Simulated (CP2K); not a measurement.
# CH5BN2 (SMILES NC1BN1): GFN1-xTB

Aim: the energy change on altering one bond length of CH5BN2 at GFN1-xTB, from 2 runs. 

The calculation is run with CP2K 2026.2.

3 further runs of the same task are left out: 1 that didn't finish, 2 set aside as unsound or not needed.

### Step 1. The molecule

The species is CH5BN2 (9 atoms), meant as a singlet with charge 0. As SMILES, `NC1BN1`. Geometry: relaxed at PBE0-D4/def2-TZVP. This is one conformer, not always the lowest.

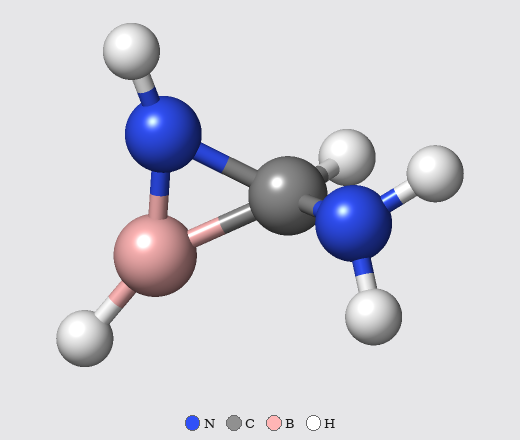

Viewed from a chosen angle; nitrogen blue, carbon grey, boron pink, hydrogen white.

### Step 2. A single-point energy at GFN1-xTB

Input file qs.inp:

```
&GLOBAL
 PROJECT qs
 RUN_TYPE ENERGY
 PRINT_LEVEL MEDIUM
&END GLOBAL

&FORCE_EVAL
 METHOD QS
 &DFT
  CHARGE 0
  MULTIPLICITY 1
  &QS
   METHOD XTB
   EPS_DEFAULT 1.0E-10
   &XTB
    GFN_TYPE TBLITE
    &TBLITE
     METHOD GFN1
    &END TBLITE
    CHECK_ATOMIC_CHARGES F
   &END XTB
  &END QS
  &POISSON
   PERIODIC NONE
   POISSON_SOLVER ANALYTIC
  &END POISSON
  &SCF
   SCF_GUESS ATOMIC
   EPS_SCF 1.0E-07
   MAX_SCF 150
   ADDED_MOS 8
   &DIAGONALIZATION
    ALGORITHM STANDARD
   &END DIAGONALIZATION
   &MIXING
    METHOD DIRECT_P_MIXING
    ALPHA 0.4
   &END MIXING
   &SMEAR ON
    METHOD FERMI_DIRAC
    ELECTRONIC_TEMPERATURE [K] 300
   &END SMEAR
  &END SCF
  # extra output
  &PRINT
   &MOMENTS
    PERIODIC F
    REFERENCE COM
    MAX_MOMENT 1
   &END MOMENTS
   &MO ON
    ENERGIES T
    OCCUPATION_NUMBERS T
    NDIGITS 6
    &EACH
     QS_SCF 0
    &END EACH
    ADD_LAST NUMERIC
   &END MO
   &HIRSHFELD OFF
   &END HIRSHFELD
  &END PRINT
 &END DFT
 # structure
 &SUBSYS
  # box in angstrom
  &CELL
   ABC [angstrom] 10.8 11.9 11.5
   PERIODIC NONE
  &END CELL
  &COORD
   N      0.142900     1.194400    -0.640600
   C     -0.364200    -0.077200    -0.222300
   B      0.591200    -1.194100     0.303200
   N     -0.130500    -0.469900     1.171500
   H      0.784000     1.117400    -1.417000
   H     -0.589900     1.842600    -0.892400
   H     -1.366400    -0.317200    -0.582700
   H      1.414200    -2.039000     0.194700
   H     -0.392800    -0.103200     2.068300
  &END COORD
  &TOPOLOGY
   &CENTER_COORDINATES
   &END CENTER_COORDINATES
  &END TOPOLOGY
 &END SUBSYS
&END FORCE_EVAL
```

Command:

```sh
$ OMP_NUM_THREADS=1 cp2k.psmp -i qs.inp > qs.out 2>&1
```

The program printed:

```text
CP2K| version string:                                       CP2K version 2026.2
[...]
 GLOBAL| Method name                                                        CP2K
[...]
 GLOBAL| Run type                                                         ENERGY
[...]
                             - Atoms:                                          9
[...]
                             - Spherical basis functions:                     26
[...]
 Number of electrons:                                                         22
[...]
  *** SCF run converged in    13 steps ***
[...]
  Fermi energy:                                                -0.23601008687274
[...]
 TB_DIPOLE| Moment [Debye]         -0.39713104      -0.09241049      -0.34943033
 TB_DIPOLE| Derivative [a.u.]       0.00000000       0.00000000       0.00000000
[...]
 ENERGY| Total FORCE_EVAL ( QS ) energy [hartree]            -12.568686041834276
[...]
```

It took 1.1 s on 1 thread of Intel Xeon 6975P-C (Granite Rapids), shared host; peak memory 0.19 GiB.

### Step 3. The distorted shape at the same level

Input file mol.inp:

```
&GLOBAL
  PROJECT mol
  RUN_TYPE ENERGY
  PRINT_LEVEL MEDIUM
&END GLOBAL

&FORCE_EVAL
  METHOD QS
  &DFT
    &QS
      METHOD XTB
      EPS_DEFAULT 1.0E-10
      &XTB
        GFN_TYPE TBLITE
        &TBLITE
          METHOD GFN1
        &END TBLITE
        CHECK_ATOMIC_CHARGES F
      &END XTB
    &END QS
    &POISSON
      PERIODIC NONE
      POISSON_SOLVER ANALYTIC
    &END POISSON
    &SCF
      SCF_GUESS ATOMIC
      EPS_SCF 1.0E-07
      MAX_SCF 150
      ADDED_MOS 8
      &DIAGONALIZATION
        ALGORITHM STANDARD
      &END DIAGONALIZATION
      &MIXING
        METHOD DIRECT_P_MIXING
        ALPHA 0.4
      &END MIXING
      &SMEAR ON
        METHOD FERMI_DIRAC
        ELECTRONIC_TEMPERATURE [K] 300
      &END SMEAR
    &END SCF
    &PRINT
      &MOMENTS
        PERIODIC F
        REFERENCE COM
        MAX_MOMENT 1
      &END MOMENTS
      &MO ON
        ENERGIES T
        OCCUPATION_NUMBERS T
        NDIGITS 6
        &EACH
          QS_SCF 0
        &END EACH
        ADD_LAST NUMERIC
      &END MO
      &HIRSHFELD OFF
      &END HIRSHFELD
    &END PRINT
  &END DFT
  &SUBSYS
    &CELL
      ABC 10.8 11.8 11.5
      PERIODIC NONE
    &END CELL
    &COORD
      N      0.069616     1.259224    -0.665781
      C     -0.437484    -0.012376    -0.247481
      B      0.517916    -1.129276     0.278019
      N     -0.203784    -0.405076     1.146319
      H      0.710716     1.182224    -1.442181
      H     -0.589900     1.842600    -0.892400
      H     -1.439684    -0.252376    -0.607881
      H      1.340916    -1.974176     0.169519
      H     -0.466084    -0.038376     2.043119
    &END COORD
    &TOPOLOGY
      &CENTER_COORDINATES
      &END CENTER_COORDINATES
    &END TOPOLOGY
  &END SUBSYS
&END FORCE_EVAL
```

Command:

```sh
$ OMP_NUM_THREADS=1 cp2k.psmp mol.inp > mol.out
```

The program printed:

```text
CP2K| version string:                                       CP2K version 2026.2
[...]
 GLOBAL| Method name                                                        CP2K
[...]
 GLOBAL| Run type                                                         ENERGY
[...]
                             - Atoms:                                          9
[...]
                             - Spherical basis functions:                     26
[...]
 Number of electrons:                                                         22
[...]
  *** SCF run converged in    14 steps ***
[...]
  Fermi energy:                                                -0.23581705814520
[...]
 TB_DIPOLE| Moment [Debye]         -0.39122191      -0.08797185      -0.34966081
 TB_DIPOLE| Derivative [a.u.]       0.00000000       0.00000000       0.00000000
[...]
 ENERGY| Total FORCE_EVAL ( QS ) energy [hartree]            -12.558039659438709
[...]
```

Run time: 1.1 s. Hardware: 1 thread of Intel Xeon 6975P-C (Granite Rapids), shared host; peak memory 0.19 GiB.

### Step 4. Results

Level: GFN1-xTB.

| quantity | value |
| --- | --- |
| first shape: total energy | -12.56869 Eh |
| first shape: dipole moment (from atomic charges alone) | 0.54 D |
| first shape: HOMO energy | -10.50 eV |
| first shape: LUMO energy | -5.53 eV |
| first shape: HOMO–LUMO gap | 4.97 eV |
| distorted shape: total energy | -12.55804 Eh |
| distorted shape: dipole moment (from atomic charges alone) | 0.53 D |
| distorted shape: HOMO energy | -10.51 eV |
| distorted shape: LUMO energy | -5.52 eV |
| distorted shape: HOMO–LUMO gap | 4.99 eV |
| energy change with the N1–H6 bond shortened from 1.010 to 0.909 Å | 0.290 eV |

With the N1–H6 bond shortened from 1.010 to 0.909 Å the energy rises by 0.29 eV (28.0 kJ/mol). The first shape isn't relaxed at this level, so the change isn't measured from a minimum. The dipole (first shape) comes from point charges on the atoms alone, without atomic dipoles, so it is partial. The dipole (distorted shape) comes from point charges on the atoms alone, without atomic dipoles, so it is partial.
